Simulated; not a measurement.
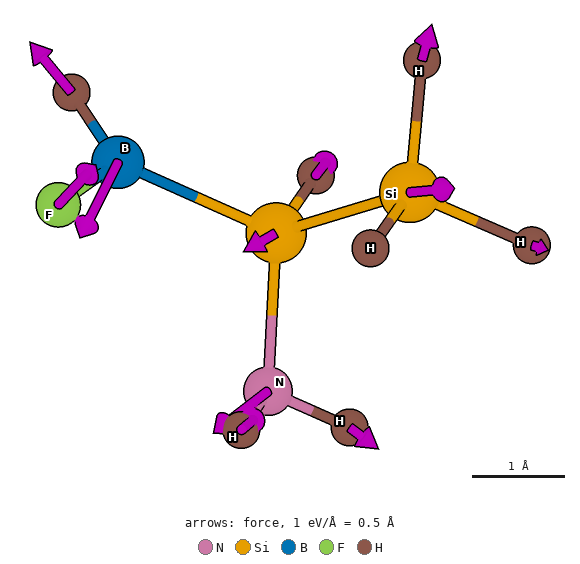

Starting geometry of BSi2NH7F (coarse preliminary run) with the computed forces as purple arrows. A ball-and-stick model, seen at a tilt.

The start comes from a force field.

The calculation used RKS PBE-D4/def2-SVP. Set-up: force threshold 0.03 eV/Å; at most 200 steps.

What follows when this structure is relaxed?

It isn't relaxed: the largest force vector, on the B atom, is 2.65 eV/Å. The final displacements have little in common with the starting forces (cosine between the two patterns 0.19). The energy falls by 0.606 eV in 14 accepted moves (15 points after the start). The largest force component goes from 2.2 to 0.017 eV/Å. The line search rejected the trial step at point 9 of the run, counted from 0. The largest move after the best rigid fit is that of an H atom, 0.87 Å. By element the largest moves are H 0.87 Å, F 0.84 Å, Si 0.22 Å, N 0.13 Å, B 0.08 Å. Some distances before and after: Si–Si 2.202 → 2.381 Å, H–Si 1.440 → 1.510 Å, B–F 1.394 → 1.336 Å, B–H 1.169 → 1.225 Å. Bond angles that change, for instance: N–Si–Si 107.9° → 115.7°, Si–N–H 108.7° → 115.8°, Si–N–H 111.7° → 118.5°. Among other motions, groups turn about B–Si by about 50°. The run took 21 s on 4 threads of Arm Neoverse V2, with other jobs on the host.
